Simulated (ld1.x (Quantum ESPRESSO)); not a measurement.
**Pseudopotential generation for ruthenium: PAW, PBEsol**

Aim: build the potential from the settings below, then test how well it stands in for the atom: other configurations, scattering, ghost states and the plane-wave cutoff that it needs.

Method: ld1.x (Quantum ESPRESSO) 7.5, PBEsol, scalar-relativistic.

## 1. Starting point

Typed settings, in words:

* element: ruthenium (Ru, Z = 44)
* type: PAW
* frozen core: [Ar] 3d10
* valence charge: 16
* reference configuration: 4s2 4p6 4d7 5s0 5p0 (charge +1)
* partial waves: 4s (bound): rcut 1.30, rcutus 1.65 bohr; 5s (bound, empty): rcut 1.30, rcutus 1.65 bohr; 4p (bound): rcut 1.50, rcutus 1.70 bohr; 5p (bound, empty): rcut 1.50, rcutus 1.70 bohr; 4d (bound): rcut 1.70, rcutus 2.00 bohr; 4d channel at 1.55 Ry: rcut 1.70, rcutus 2.00 bohr
* local potential: all-electron potential smoothed inside 1.25 bohr (lloc = -1)
* core correction: a·sin(br)/r model core, default radius (core density twice the valence density)
* augmentation charge: PSQ, radius 1.45 bohr

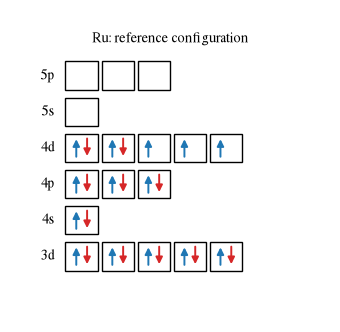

The outer shells as boxes. The arrows follow Hund's rule for the drawing; the calculation itself is spin-unpolarised.

The nodes and maxima of the atom's own shells, from an earlier all-electron run, set the scale for the radii.

All-electron outer shells of the reference configuration (PBEsol, scalar-relativistic, ld1.x):

| shell | level (eV) | outermost node (bohr) | outermost maximum (bohr) |
| --- | --- | --- | --- |
| 3p | -454.24 | 0.16 | 0.36 |
| 3d | -280.41 | – | 0.30 |
| 4s | -83.70 | 0.48 | 0.92 |
| 4p | -53.81 | 0.49 | 0.98 |
| 4d | -12.55 | 0.48 | 1.21 |
| 5s | -10.46 | 1.23 | 2.59 |
| 5p | -6.01 | 1.40 | 3.29 |

## 2. The generation run

Contents of Ru.in:

```
 &input
   title='Ru', zed=44., rel=1, dft='PBESOL', iswitch=3,
   config='[Kr] 4d7 5s0 5p0',
   nld=3, rlderiv=2.20, eminld=-8.0, emaxld=5.0, deld=0.04
 /
 &inputp
   pseudotype=3, lpaw=.true., tm=.true., lloc=-1, rcloc=1.25,
   nlcc=.true.,
   which_augfun='PSQ', rmatch_augfun=1.45,
   file_pseudopw='Ru.UPF', file_wfcaegen='ae.wfc', file_wfcncgen='nc.wfc', file_beta='beta', file_chi='chi', file_wfcusgen='us.wfc'
 /
6
4S  1  0   2.00   0.00  1.30  1.65  0.0
5S  2  0   0.00   0.00  1.30  1.65  0.0
4P  2  1   6.00   0.00  1.50  1.70  0.0
5P  3  1   0.00   0.00  1.50  1.70  0.0
4D  3  2   7.00   0.00  1.70  2.00  0.0
4D  3  2   0.00   1.55  1.70  2.00  0.0
 &test
   configts(1)='4s2 4p6 4d7 5s0 5p0'
 /
```

Launch:

```bash
$ ld1.x < Ru.in > Ru.out
```

What the program wrote to Ru.out (without the banner and most projector matrices):

```text
     Program LD1 v.7.5
     --------------------------- All-electron run ----------------------------

     Ru
     scalar relativistic calculation

     atomic number is 44.00
     dft =PBESOL   lsd =0 sic =0 latt =0  beta=0.20 tr2=1.0E-14
     Exchange-correlation= PBESOL
                           (   1   4  10   8   0   0   0)
     mesh =1233 r(mesh) = 101.06970 a.u. xmin = -7.00 dx = 0.01250
     1 Ry =  13.60569312 eV, c = 137.03599908

     n l     nl                  e(Ry)          e(Ha)          e(eV)
     1 0     1S 1( 2.00)     -1611.9634      -805.9817    -21931.8795
     2 0     2S 1( 2.00)      -232.2375      -116.1188     -3159.7523
     2 1     2P 1( 6.00)      -208.0912      -104.0456     -2831.2250
     3 0     3S 1( 2.00)       -41.3194       -20.6597      -562.1786
     3 1     3P 1( 6.00)       -33.3858       -16.6929      -454.2363
     4 0     4S 1( 2.00)        -6.1521        -3.0760       -83.7031
     4 1     4P 1( 6.00)        -3.9546        -1.9773       -53.8049
     3 2     3D 1(10.00)       -20.6096       -10.3048      -280.4080
     4 2     4D 1( 7.00)        -0.9221        -0.4611       -12.5461
     5 0     5S 1( 0.00)        -0.7688        -0.3844       -10.4599
     5 1     5P 1( 0.00)        -0.4420        -0.2210        -6.0132

     final scf error:  6.8E-15 reached in  32 iterations

     Etot =   -9056.333607 Ry,   -4528.166804 Ha, -123217.695881 eV

     Ekin =    9364.441554 Ry,    4682.220777 Ha,  127409.718056 eV
     Encl =  -21829.023546 Ry,  -10914.511773 Ha, -296998.995537 eV
     Eh   =    3670.007001 Ry,    1835.003501 Ha,   49932.989020 eV
     Exc  =    -261.758617 Ry,    -130.879309 Ha,   -3561.407420 eV

     normalization and overlap integrals

     s(1S/1S) =  1.000000  <r> =   0.0334  <r2> =    0.0015  r(max) =   0.0216
     s(2S/2S) =  1.000000  <r> =   0.1457  <r2> =    0.0250  r(max) =   0.1229
     s(2P/2P) =  1.000000  <r> =   0.1270  <r2> =    0.0197  r(max) =   0.0981
     s(3S/3S) =  1.000000  <r> =   0.4030  <r2> =    0.1859  r(max) =   0.3600
     s(3P/3P) =  1.000000  <r> =   0.4033  <r2> =    0.1891  r(max) =   0.3555
     s(4S/4S) =  1.000000  <r> =   1.0194  <r2> =    1.1788  r(max) =   0.9193
     s(4P/4P) =  1.000000  <r> =   1.1294  <r2> =    1.4641  r(max) =   0.9785
     s(3D/3D) =  1.000000  <r> =   0.3843  <r2> =    0.1768  r(max) =   0.3022
     s(4D/4D) =  1.000000  <r> =   1.6409  <r2> =    3.2982  r(max) =   1.2102
     s(5S/5S) =  1.000000  <r> =   3.0370  <r2> =   10.4873  r(max) =   2.5943
     s(5P/5P) =  1.000000  <r> =   3.9435  <r2> =   17.8045  r(max) =   3.2897

     ------------------------ End of All-electron run ------------------------

     --------------------- Generating PAW atomic setup --------------------

      Generating local potential from pseudized AE potential:
      Matching radius rcloc =   1.2500

      Local pseudo, rcloc= 1.241 Estimated cut-off energy=    16.06 Ry

      Computing core charge for nlcc:

       r > 0.66 : true rho core
       r < 0.66 : rho core = a sin(br)/r    a=  33.63  b=   4.08

      Integrated core pseudo-charge :   6.97
      Wfc-us  4S rcutus= 1.634  Estimated cut-off energy=    20.54 Ry
      Wfc-us  5S rcutus= 1.634  Estimated cut-off energy=    41.43 Ry
      Wfc-us  4P rcutus= 1.717  Estimated cut-off energy=    28.65 Ry
      Wfc-us  5P rcutus= 1.717  Estimated cut-off energy=    52.45 Ry
      Wfc-us  4D rcutus= 1.995  Estimated cut-off energy=    29.16 Ry
      Wfc-us  4D rcutus= 1.995  Estimated cut-off energy=    51.85 Ry

     Required augmentation: PSQ   radius:    1.450000

     Q pseudized with Bessel functions
     Expected ecutrho=     191.4360 due to l1=  2   l2=  2

     Estimated PAW energy = -425.770481 Ryd

     The PAW screened D coefficients
    15.34058     7.63250     0.00000     0.00000     0.00000     0.00000
     7.63250     3.56492     0.00000     0.00000     0.00000     0.00000
     0.00000     0.00000     1.97895     1.62746     0.00000     0.00000
     0.00000     0.00000     1.62746     0.70863     0.00000     0.00000
     0.00000     0.00000     0.00000     0.00000    -0.17884     0.54139
     0.00000     0.00000     0.00000     0.00000     0.54139     0.17052

     The PAW descreened D coefficients (US)
     2.96090     0.23584     0.00000     0.00000     0.00000     0.00000
     0.23584    -0.31621     0.00000     0.00000     0.00000     0.00000
     0.00000     0.00000     3.40938    -0.05678     0.00000     0.00000
     0.00000     0.00000    -0.05678    -0.85676     0.00000     0.00000
     0.00000     0.00000     0.00000     0.00000     2.02843     1.56781
     0.00000     0.00000     0.00000     0.00000     1.56781    -0.90746

     ------------------- End of pseudopotential generation -------------------

     [... the all-electron block is printed once more ...]


     Computing logarithmic derivative in   2.19149
     Computing logarithmic derivative in   2.19149
     Computing the partial wave expansion
     R is outside the sphere for l=    0 j= 0.00
     R is outside the sphere for l=    0 j= 0.00
     R is outside the sphere for l=    1 j= 0.00
     R is outside the sphere for l=    1 j= 0.00
     R is outside the sphere for l=    2 j= 0.00
     R is outside the sphere for l=    2 j= 0.00

     ---------------------- Testing the pseudopotential ----------------------

     Ru
     scalar relativistic calculation

     atomic number is 44.00   valence charge is 16.00
     dft = SLA  PW   PSX  PSC   lsd =0 sic =0 latt =0  beta=0.20 tr2=1.0E-14
     mesh =1233 r(mesh) = 101.06970 xmin = -7.00 dx = 0.01250

     n l     nl             e AE (Ry)        e PS (Ry)    De AE-PS (Ry)
     1 0     4S   1( 2.00)       -6.15206       -6.15206       -0.00000
     2 1     4P   1( 6.00)       -3.95459       -3.95459        0.00000
     3 2     4D   1( 7.00)       -0.92212       -0.92212        0.00000
     2 0     5S   1( 0.00)       -0.76879       -0.76879       -0.00000
     3 1     5P   1( 0.00)       -0.44196       -0.44196       -0.00000

     eps = 8.7E-15  iter =  4

     Etot =   -9056.333607 Ry,   -4528.166804 Ha, -123217.695881 eV
     Etotps =  -425.770478 Ry,    -212.885239 Ha,   -5792.902471 eV

     Ekin =     261.081161 Ry,     130.540580 Ha,    3552.190155 eV
     Encl =    -577.962064 Ry,    -288.981032 Ha,   -7863.574483 eV
     Ehrt =     152.869040 Ry,      76.434520 Ha,    2079.889242 eV
     Ecxc =    -261.758615 Ry,    -130.879307 Ha,   -3561.407386 eV
     (Ecc =     -18.152713 Ry,      -9.076357 Ha,    -246.980247 eV)

     ---------------------- End of pseudopotential test ----------------------
```

Wall time 1.8 s (1 thread, shared host). (Generation and the later configuration tests together.)

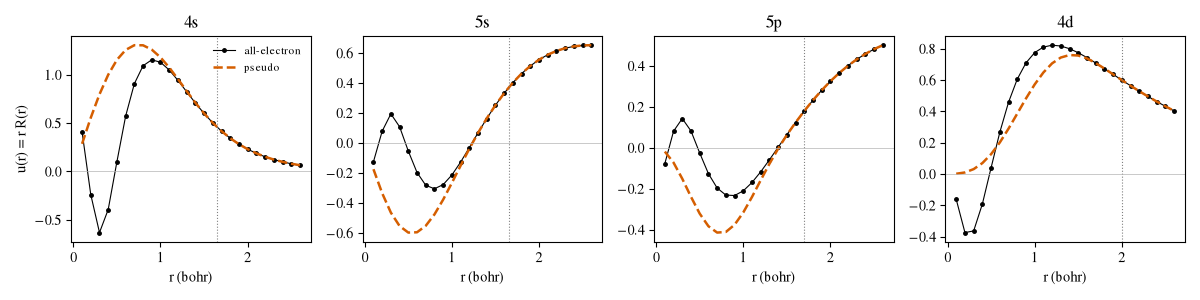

Bound waves of the atom and their pseudo partners (4s, 5s, 5p, 4d), with the matching radii dotted. The curves join 26 sampled radii, too few to resolve the innermost nodes.

(Part 1 of 2 ends here.)
